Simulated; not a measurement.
**Run report: LiAsH₃ (charge +1), molecular dynamics (part 1 of 2)**

- system: LiAsH₃, charge +1
- method: UKS PBE/def2-SVP

One setting was made poor on purpose. It belongs to a series of runs on one base structure; here: dynamics from the start. Figures and captions count atoms from 1; the log counts them from 0 in places.

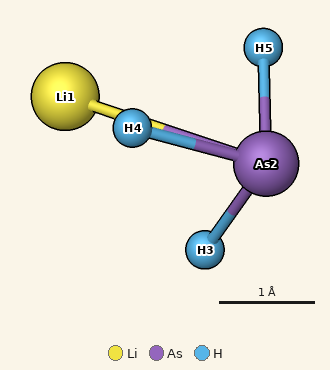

*The structure as given in the input (ball-and-stick view, seen at a tilt; atoms are numbered from 1 in the order of the input). Sticks mark near contacts.*

Input file
```yaml
crystal:
  periodic: [false, false, false]
  atoms:
    - { symbol: Li, position_ang: [-0.169276, 0.218003, -1.607638] }
    - { symbol: As, position_ang: [0.112968, -0.144157, 1.057273] }
    - { symbol: H, position_ang: [-1.253515, 0.025445, 0.3284] }
    - { symbol: H, position_ang: [0.714419, 1.048844, 0.254946] }
    - { symbol: H, position_ang: [0.595403, -1.148035, -0.032882] }
total_charge: 1
magnetization:
  spin_polarized: true
basis:
  gaussian: { orbitals: def2-SVP }
hamiltonian:
  xc: pbe
md:
  timestep: 2.0
  n_steps: 40
  ensemble: nvt_nose_hoover
  temperature: 3000.0
  initial_velocities: maxwell_boltzmann
  seed: 502142
  nose_hoover: { tau: 20.0, chain_length: 5 }
```

Run on 1 thread of Intel Xeon @ 2.50GHz (Skylake/Cascade Lake), 12 GiB of memory available, shared host.

Launch command:
```bash
dft run input.yaml --threads 1 --pin off --max-ram 2048MiB --backend cpu --events-out ev --progress --plain --runs-dir out
```

Log
```
Engine: dft, x86_64-unknown-linux-gnu
Functional definition: PBE
  parameter kappa = 0.804
  parameter beta = 0.06672455060314922
  exchange = pbe_x(kappa = kappa, mu = beta*pi^2/3)
  correlation = pbe_c(beta = beta)
673 factors; their error is unknown
mean field evaluation 1: about -61069.0770 eV, gradient 1.5e1 eV
mean field evaluation 2: about -61069.7146 eV, gradient 1.5e1 eV
mean field evaluation 4: about -61070.9831 eV, gradient 3.5e-1 eV
mean field evaluation 8: about -61070.9348 eV, gradient 3.8e-2 eV
mean field -61070.93481437 eV, -2244.3154590618 hartree, gradient 4.5e-6 eV, S^2 0.000000; 0 other end points of the search recorded, 0 dependent functions left out
the calculation of the forces begins
reference -61070.93486117 eV, -2244.3154607817 hartree; 19, 19 occupied and 37, 37 virtual orbitals, 673 factors
md step     0: t =     0.00 fs  T =  3000.0 K  F+E_penalty+E_count = -61070.93481437 eV  E_kin = 1.163340 eV  conserved = -61069.77147438 eV  (23 SCF iters)
these checks for a lower state are left out or cut short: starts, cluster_reference, orbital_swaps, neighbouring_geometries, increment
673 factors; their error is unknown
mean field evaluation 16: about -61070.8771 eV, gradient 7.1e-2 eV
mean field -61070.82697599 eV, -2244.3114960745 hartree, gradient 8.6e-6 eV, S^2 0.000000; 0 other end points of the search recorded, 0 dependent functions left out
[... from here on the field's lines of each further geometry are left out, up to the last ...]
md step     1: t =     2.00 fs  T =  2740.6 K  F+E_penalty+E_count = -61070.82697599 eV  E_kin = 1.062758 eV  conserved = -61069.76444825 eV  (26 SCF iters)
md step     2: t =     4.00 fs  T =  2245.8 K  F+E_penalty+E_count = -61070.62229583 eV  E_kin = 0.870874 eV  conserved = -61069.75365433 eV  (24 SCF iters)
md step     3: t =     6.00 fs  T =  1867.5 K  F+E_penalty+E_count = -61070.47474945 eV  E_kin = 0.724180 eV  conserved = -61069.75841222 eV  (24 SCF iters)
md step     4: t =     8.00 fs  T =  1570.7 K  F+E_penalty+E_count = -61070.34644614 eV  E_kin = 0.609098 eV  conserved = -61069.75506547 eV  (24 SCF iters)
md step     5: t =    10.00 fs  T =  1416.6 K  F+E_penalty+E_count = -61070.26831599 eV  E_kin = 0.549313 eV  conserved = -61069.75126291 eV  (24 SCF iters)
md step     6: t =    12.00 fs  T =  1507.5 K  F+E_penalty+E_count = -61070.28583174 eV  E_kin = 0.584567 eV  conserved = -61069.75467900 eV  (24 SCF iters)
md step     7: t =    14.00 fs  T =  1762.4 K  F+E_penalty+E_count = -61070.35371333 eV  E_kin = 0.683406 eV  conserved = -61069.75538773 eV  (26 SCF iters)
md step     8: t =    16.00 fs  T =  2155.0 K  F+E_penalty+E_count = -61070.45881274 eV  E_kin = 0.835666 eV  conserved = -61069.75536553 eV  (25 SCF iters)
md step     9: t =    18.00 fs  T =  2609.1 K  F+E_penalty+E_count = -61070.57566009 eV  E_kin = 1.011759 eV  conserved = -61069.76339180 eV  (25 SCF iters)
md step    10: t =    20.00 fs  T =  2878.9 K  F+E_penalty+E_count = -61070.58949473 eV  E_kin = 1.116382 eV  conserved = -61069.75976390 eV  (25 SCF iters)
md step    11: t =    22.00 fs  T =  2899.0 K  F+E_penalty+E_count = -61070.49766554 eV  E_kin = 1.124169 eV  conserved = -61069.76125704 eV  (27 SCF iters)
md step    12: t =    24.00 fs  T =  2652.1 K  F+E_penalty+E_count = -61070.28728018 eV  E_kin = 1.028432 eV  conserved = -61069.75345448 eV  (27 SCF iters)
md step    13: t =    26.00 fs  T =  2312.7 K  F+E_penalty+E_count = -61070.04281050 eV  E_kin = 0.896834 eV  conserved = -61069.74686125 eV  (28 SCF iters)
md step    14: t =    28.00 fs  T =  2079.6 K  F+E_penalty+E_count = -61069.84419965 eV  E_kin = 0.806438 eV  conserved = -61069.74418006 eV  (27 SCF iters)
md step    15: t =    30.00 fs  T =  2106.2 K  F+E_penalty+E_count = -61069.73309897 eV  E_kin = 0.816735 eV  conserved = -61069.73489014 eV  (27 SCF iters)
md step    16: t =    32.00 fs  T =  2628.7 K  F+E_penalty+E_count = -61069.80765737 eV  E_kin = 1.019360 eV  conserved = -61069.74372234 eV  (28 SCF iters)
md step    17: t =    34.00 fs  T =  3337.6 K  F+E_penalty+E_count = -61069.92515927 eV  E_kin = 1.294264 eV  conserved = -61069.76210804 eV  (26 SCF iters)
md step    18: t =    36.00 fs  T =  3747.5 K  F+E_penalty+E_count = -61069.85983977 eV  E_kin = 1.453190 eV  conserved = -61069.73609237 eV  (27 SCF iters)
md step    19: t =    38.00 fs  T =  4430.3 K  F+E_penalty+E_count = -61069.92438230 eV  E_kin = 1.717964 eV  conserved = -61069.73611377 eV  (27 SCF iters)
md step    20: t =    40.00 fs  T =  5354.6 K  F+E_penalty+E_count = -61070.11321752 eV  E_kin = 2.076413 eV  conserved = -61069.75616901 eV  (27 SCF iters)
md step    21: t =    42.00 fs  T =  5780.0 K  F+E_penalty+E_count = -61070.11220943 eV  E_kin = 2.241367 eV  conserved = -61069.73930721 eV  (27 SCF iters)
md step    22: t =    44.00 fs  T =  5948.0 K  F+E_penalty+E_count = -61070.07592718 eV  E_kin = 2.306500 eV  conserved = -61069.72631402 eV  (28 SCF iters)
md step    23: t =    46.00 fs  T =  6298.1 K  F+E_penalty+E_count = -61070.18053987 eV  E_kin = 2.442278 eV  conserved = -61069.72548797 eV  (28 SCF iters)
md step    24: t =    48.00 fs  T =  6809.5 K  F+E_penalty+E_count = -61070.41102939 eV  E_kin = 2.640587 eV  conserved = -61069.73261458 eV  (25 SCF iters)
md step    25: t =    50.00 fs  T =  7042.4 K  F+E_penalty+E_count = -61070.59523604 eV  E_kin = 2.730919 eV  conserved = -61069.74467713 eV  (25 SCF iters)
md step    26: t =    52.00 fs  T =  6685.9 K  F+E_penalty+E_count = -61070.55934489 eV  E_kin = 2.592643 eV  conserved = -61069.71795415 eV  (24 SCF iters)
md step    27: t =    54.00 fs  T =  6495.9 K  F+E_penalty+E_count = -61070.66296404 eV  E_kin = 2.518967 eV  conserved = -61069.73501625 eV  (25 SCF iters)
md step    28: t =    56.00 fs  T =  6141.0 K  F+E_penalty+E_count = -61070.73949184 eV  E_kin = 2.381341 eV  conserved = -61069.76800331 eV  (26 SCF iters)
md step    29: t =    58.00 fs  T =  4981.5 K  F+E_penalty+E_count = -61070.44076269 eV  E_kin = 1.931713 eV  conserved = -61069.74333149 eV  (27 SCF iters)
md step    30: t =    60.00 fs  T =  3853.8 K  F+E_penalty+E_count = -61070.13365180 eV  E_kin = 1.494443 eV  conserved = -61069.73263238 eV  (28 SCF iters)
md step    31: t =    62.00 fs  T =  3258.8 K  F+E_penalty+E_count = -61070.01372286 eV  E_kin = 1.263699 eV  conserved = -61069.73724703 eV  (28 SCF iters)
md step    32: t =    64.00 fs  T =  3054.4 K  F+E_penalty+E_count = -61070.02736167 eV  E_kin = 1.184432 eV  conserved = -61069.74540330 eV  (27 SCF iters)
md step    33: t =    66.00 fs  T =  2950.0 K  F+E_penalty+E_count = -61070.06415125 eV  E_kin = 1.143960 eV  conserved = -61069.75098666 eV  (26 SCF iters)
md step    34: t =    68.00 fs  T =  2776.0 K  F+E_penalty+E_count = -61070.05421649 eV  E_kin = 1.076463 eV  conserved = -61069.74791793 eV  (27 SCF iters)
md step    35: t =    70.00 fs  T =  2781.3 K  F+E_penalty+E_count = -61070.09227510 eV  E_kin = 1.078546 eV  conserved = -61069.73217968 eV  (26 SCF iters)
md step    36: t =    72.00 fs  T =  3052.5 K  F+E_penalty+E_count = -61070.28210573 eV  E_kin = 1.183693 eV  conserved = -61069.76865546 eV  (26 SCF iters)
md step    37: t =    74.00 fs  T =  2862.9 K  F+E_penalty+E_count = -61070.24271298 eV  E_kin = 1.110165 eV  conserved = -61069.75767472 eV  (26 SCF iters)
md step    38: t =    76.00 fs  T =  2417.5 K  F+E_penalty+E_count = -61070.09120979 eV  E_kin = 0.937446 eV  conserved = -61069.74243130 eV  (29 SCF iters)
md step    39: t =    78.00 fs  T =  2264.6 K  F+E_penalty+E_count = -61070.05927308 eV  E_kin = 0.878151 eV  conserved = -61069.74261319 eV  (25 SCF iters)
the calculation of the forces begins
reference -61070.14983463 eV, -2244.2866115883 hartree; 19, 19 occupied and 37, 37 virtual orbitals, 673 factors
673 factors; their error is unknown
mean field evaluation 320: about -61070.2005 eV, gradient 4.5e-2 eV
mean field -61070.14978618 eV, -2244.2866098077 hartree, gradient 5.5e-6 eV, S^2 0.000000; 1 other end points of the search recorded, 0 dependent functions left out
the calculation of the forces begins
reference -61070.14983463 eV, -2244.2866115883 hartree; 19, 19 occupied and 37, 37 virtual orbitals, 673 factors
md step    40: t =    80.00 fs  T =  2419.4 K  F+E_penalty+E_count = -61070.14978618 eV  E_kin = 0.938210 eV  conserved = -61069.75141770 eV  (27 SCF iters)
```

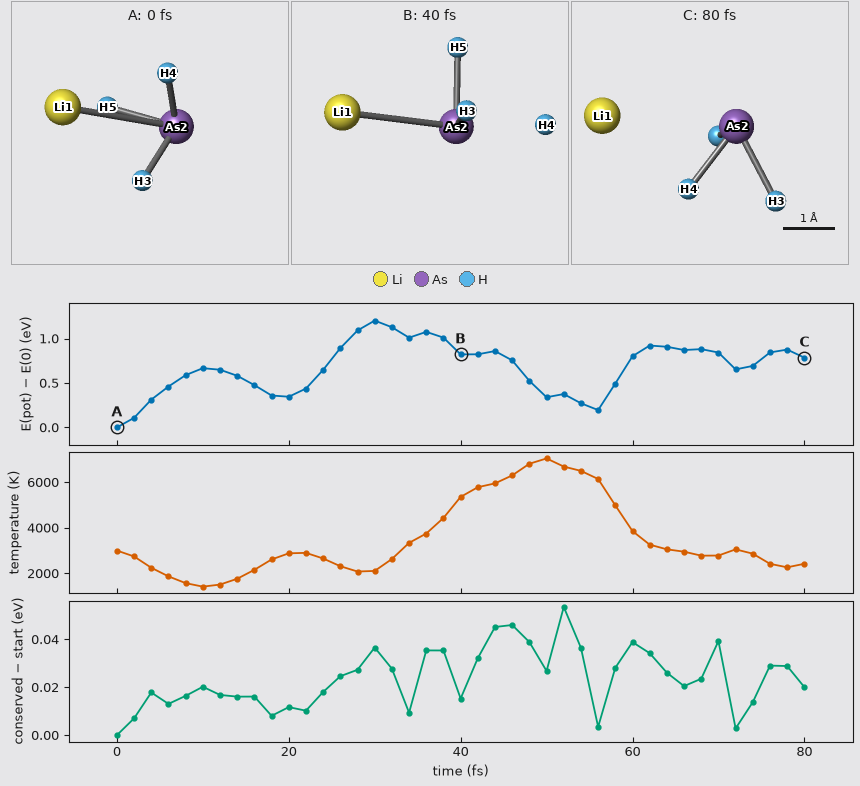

*Frames of the molecular dynamics (ball-and-stick, seen at a tilt) above the curves, on which the letters mark them.*

The trajectory kept here has 41 frames over 80 fs. The temperature starts at 3000 K, ranges from 1417 to 7042 K and averages 4439 K over the second half. The potential energy ends 0.785 eV above its first value. The conserved quantity stays within 0.054 eV. After an unweighted best fit of the last frame on the first, the root-mean-square displacement is 1.24 Å.

```
Total energy: -61070.14983463 eV, -2244.2866115883 hartree
Atom 0 at    -0.935139    -0.706629    -1.756594 Å, force     0.089685     0.083026     0.364733 eV/Å
Atom 1 at     0.205210    -0.034298     1.014768 Å, force    -1.826959    -0.706368     1.456430 eV/Å
Atom 2 at    -0.961599     0.367173     2.179797 Å, force     1.745434    -0.132435    -0.827979 eV/Å
Atom 3 at    -1.168210    -0.811549     0.884220 Å, force    -0.007741    -0.161809    -0.920599 eV/Å
Atom 4 at     0.602954    -1.428841     1.671265 Å, force    -0.000419     0.917586    -0.072586 eV/Å
Dipole moment:    -0.852983    -0.528809    -2.045748 e Å
```

Trajectory as extended XYZ (Å, eV, eV/Å), 41 frames, from step=0 to step=40
```
5
Properties=species:S:1:pos:R:3:forces:R:3 step=0 time_fs=0.0 energy=-61070.93481 temperature=3000.0
Li   -0.1693    0.2180   -1.6076   -0.0007   0.0003  -0.0001
As    0.1130   -0.1442    1.0573    0.0064  -0.0006   0.0029
H    -1.2535    0.0254    0.3284   -0.0047   0.0005  -0.0041
H     0.7144    1.0488    0.2549   -0.0003   0.0019   0.0007
H     0.5954   -1.1480   -0.0329   -0.0007  -0.0021   0.0006
5
Properties=species:S:1:pos:R:3:forces:R:3 step=1 time_fs=2.0 energy=-61070.82698 temperature=2740.6
Li   -0.1740    0.1924   -1.5756    0.0107   0.0390  -0.1059
As    0.1122   -0.1432    1.0513    1.0075  -0.3907   0.9865
H    -1.1890    0.0283    0.3512   -1.0795   0.3859  -0.5737
H     0.7752    1.1553    0.4844   -0.1580  -0.3667  -0.3079
H     0.5588   -1.1512   -0.0617    0.2193   0.3325   0.0011
5
Properties=species:S:1:pos:R:3:forces:R:3 step=2 time_fs=4.0 energy=-61070.62230 temperature=2245.8
Li   -0.1786    0.1669   -1.5441   -0.0010   0.0838  -0.2427
As    0.1120   -0.1425    1.0458    1.4504  -0.3249   1.5667
H    -1.1658    0.0459    0.3521   -1.4450   0.6470  -0.7728
H     0.8300    1.2479    0.7022   -0.4314  -0.9288  -0.5319
H     0.5305   -1.1415   -0.0905    0.4270   0.5230  -0.0193
5
Properties=species:S:1:pos:R:3:forces:R:3 step=3 time_fs=6.0 energy=-61070.47475 temperature=1867.5
Li   -0.1833    0.1419   -1.5140   -0.0338   0.1384  -0.3915
As    0.1125   -0.1419    1.0412    0.6122  -0.0534   1.6077
H    -1.1979    0.0884    0.3233   -0.5526   0.6136  -0.3248
H     0.8683    1.3050    0.9000   -0.6049  -1.2731  -0.8111
H     0.5185   -1.1119   -0.1201    0.5791   0.5746  -0.0803
5
Properties=species:S:1:pos:R:3:forces:R:3 step=4 time_fs=8.0 energy=-61070.34645 temperature=1570.7
Li   -0.1882    0.1175   -1.4858   -0.0842   0.2060  -0.5528
As    0.1133   -0.1413    1.0373   -0.5380   0.1091   1.5293
H    -1.2514    0.1546    0.2819    0.5475   0.3942   0.2240
H     0.8836    1.3135    1.0678   -0.5952  -1.2573  -1.0677
H     0.5287   -1.0599   -0.1530    0.6698   0.5481  -0.1327
5
Properties=species:S:1:pos:R:3:forces:R:3 step=5 time_fs=10.0 energy=-61070.26832 temperature=1416.6
Li   -0.1936    0.0940   -1.4604   -0.1536   0.2863  -0.7281
As    0.1139   -0.1407    1.0342   -1.3331  -0.0816   1.4871
H    -1.2844    0.2367    0.2488    1.1770   0.1587   0.5273
H     0.8762    1.2737    1.1962   -0.3942  -0.8701  -1.2020
H     0.5648   -0.9864   -0.1913    0.7039   0.5067  -0.0843
5
Properties=species:S:1:pos:R:3:forces:R:3 step=6 time_fs=12.0 energy=-61070.28583 temperature=1507.5
Li   -0.2000    0.0717   -1.4388   -0.2476   0.3639  -0.9034
As    0.1137   -0.1401    1.0318   -1.7914  -0.7759   1.3053
H    -1.2724    0.3262    0.2354    1.3322  -0.0143   0.5862
H     0.8534    1.1998    1.2802    0.0362  -0.0538  -1.1154
H     0.6286   -0.8922   -0.2334    0.6706   0.4800   0.1273
5
Properties=species:S:1:pos:R:3:forces:R:3 step=7 time_fs=14.0 energy=-61070.35371 temperature=1762.4
Li   -0.2078    0.0511   -1.4217   -0.3546   0.3991  -1.0380
As    0.1127   -0.1399    1.0300   -1.8923  -1.8239   0.9410
H    -1.2087    0.4171    0.2444    1.0660  -0.0695   0.4111
H     0.8316    1.1221    1.3229    0.6395   1.0458  -0.7540
H     0.7198   -0.7774   -0.2716    0.5415   0.4485   0.4400
5
Properties=species:S:1:pos:R:3:forces:R:3 step=8 time_fs=16.0 energy=-61070.45881 temperature=2155.0
Li   -0.2180    0.0320   -1.4100   -0.4156   0.3487  -1.0697
As    0.1106   -0.1407    1.0287   -1.1464  -2.3470   0.7784
H    -1.1017    0.5079    0.2697    0.3648   0.0946  -0.0456
H     0.8339    1.0828    1.3375    0.9179   1.5203  -0.3344
H     0.8346   -0.6418   -0.2937    0.2792   0.3834   0.6712
5
Properties=species:S:1:pos:R:3:forces:R:3 step=9 time_fs=18.0 energy=-61070.57566 temperature=2609.1
Li   -0.2308    0.0143   -1.4040   -0.3648   0.2302  -0.9738
As    0.1079   -0.1427    1.0277    0.5428  -1.6964   1.0471
H    -0.9769    0.6055    0.2941   -0.5063   0.4933  -0.6539
H     0.8721    1.1014    1.3396    0.4430   0.7128  -0.1263
H     0.9642   -0.4867   -0.2905   -0.1147   0.2601   0.7069
5
Properties=species:S:1:pos:R:3:forces:R:3 step=10 time_fs=20.0 energy=-61070.58950 temperature=2878.9
Li   -0.2461   -0.0028   -1.4032   -0.2290   0.1176  -0.8062
As    0.1053   -0.1457    1.0273    1.7525  -0.3879   0.9965
H    -0.8668    0.7262    0.2939   -0.7367   0.6102  -0.8257
H     0.9291    1.1486    1.3368   -0.2496  -0.3855   0.0215
H     1.0945   -0.3152   -0.2595   -0.5371   0.0456   0.6139
```

Run time: the PBE/def2-SVP dynamics run behind this (5 atoms in its input) took 2.2 min of wall time on one thread of Intel Xeon Platinum 8259CL (Skylake/Cascade Lake). The machine was shared, and the program was a development build.
